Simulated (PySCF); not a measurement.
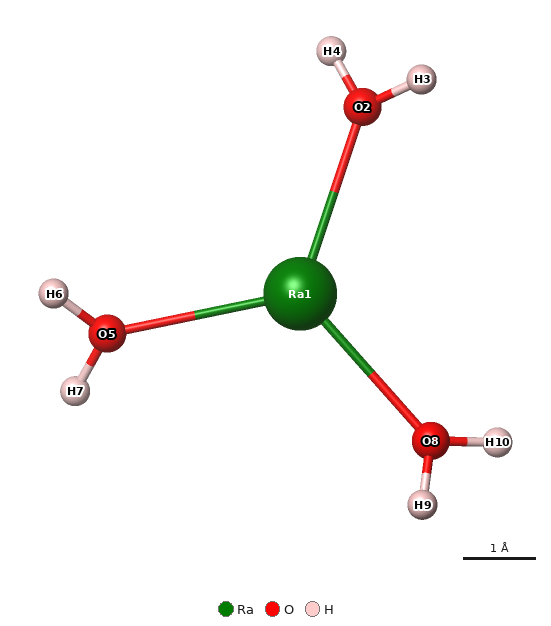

Figure 1. The input geometry (ball-and-stick view, seen on its broad side; atoms are numbered from 1 in the order of the input). Sticks mark near contacts.

Run report: RaH6O3 (charge +2), single-point calculation

- system: RaH6O3, charge +2
- method: RKS TPSS, Ra CRENBL with ECP78, O def2-SVP, H def2-SVP; non-relativistic Hamiltonian with a scalar-relativistic core potential; density fitting (PySCF 2.14.0)

It belongs to a series of runs on one base structure; here: finer grid at the relaxed geometry.

**What the program printed**
```
init E= -252.787859606668
  HOMO = -0.589933697846081  LUMO = -0.347997677576114  gap/eV = 6.58341
cycle= 1 E= -252.787860533828  delta_E= -9.27e-07  |g|= 0.000416  |ddm|= 0.0127
  HOMO = -0.590010225656598  LUMO = -0.348010256009378  gap/eV = 6.58515
cycle= 2 E= -252.787860489164  delta_E= 4.47e-08  |g|= 0.000644  |ddm|= 0.00136
  HOMO = -0.589953050512599  LUMO = -0.348002673678042  gap/eV = 6.58381
cycle= 3 E= -252.787860564332  delta_E= -7.52e-08  |g|= 5.71e-05  |ddm|= 0.000731
  HOMO = -0.589957013772141  LUMO = -0.348000636958123  gap/eV = 6.58397
cycle= 4 E= -252.787860564968  delta_E= -6.36e-10  |g|= 4.55e-06  |ddm|= 0.000136
  HOMO = -0.589957320818079  LUMO = -0.348001268120406  gap/eV = 6.58396
Extra cycle  E= -252.787860564969  delta_E= -9.66e-13  |g|= 4.55e-06  |ddm|= 1.59e-05
converged SCF energy = -252.787860564969
```

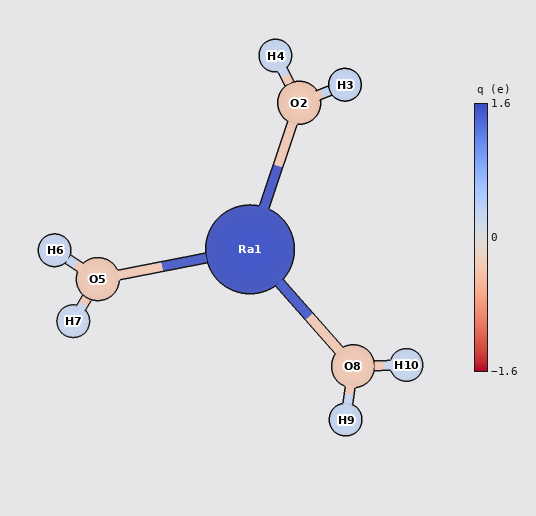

Figure 2. Mulliken charges, as the colour of each atom (ball-and-stick view, seen on its broad side; atoms are numbered from 1 in the order of the input). By element: Ra +1.53, O −0.35 and H +0.25 e.

This output came from the following input.

**Input**
```python
mol = gto.M(atom='''
Ra    -0.00000    -0.00000    -0.00000
O      2.74301    -0.00002    -0.00000
H      3.35369    -0.67812     0.35998
H      3.35371     0.67806    -0.35998
O     -1.37149     2.37553     0.00000
H     -1.08958     3.24344     0.35998
H     -2.26407     2.56536    -0.35998
O     -1.37153    -2.37551     0.00000
H     -2.26411    -2.56532     0.35998
H     -1.08963    -3.24342    -0.35998''',
    basis={'Ra': 'CRENBL', 'O': 'def2-SVP', 'H': 'def2-SVP'},
    ecp={'Ra': 'CRENBL'},
    charge=2, spin=0)
mf = dft.RKS(mol, xc='TPSS')
mf.grids.atom_grid = (75, 302)  # f atoms: at least (60, 302), unpruned
mf = mf.density_fit()  # Ra AutoAux, O def2-universal-JKFIT, H def2-universal-JKFIT
mf.conv_tol = 1e-09; mf.max_cycle = 55
mf.kernel(dm0)
```

The script is an equivalent of the set-up of the self-consistent field. The run itself was carried out by a driver, which started from the orbitals of the step before it where there was one and computed the further properties.

Run as:
```bash
OMP_NUM_THREADS=2 python <driver script>
```

**Results in brief**

- outcome: converged
- total energy: −252.787861 hartree
- HOMO: −16.05 eV
- LUMO: −9.47 eV
- largest force (length of the vector): 0.016 eV/Å
- hardware: 2 threads of Arm Neoverse V1, 24 GiB of memory available, shared host
- wall time: 42 s (CPU time 84 s)
- peak memory: 2.3 GiB
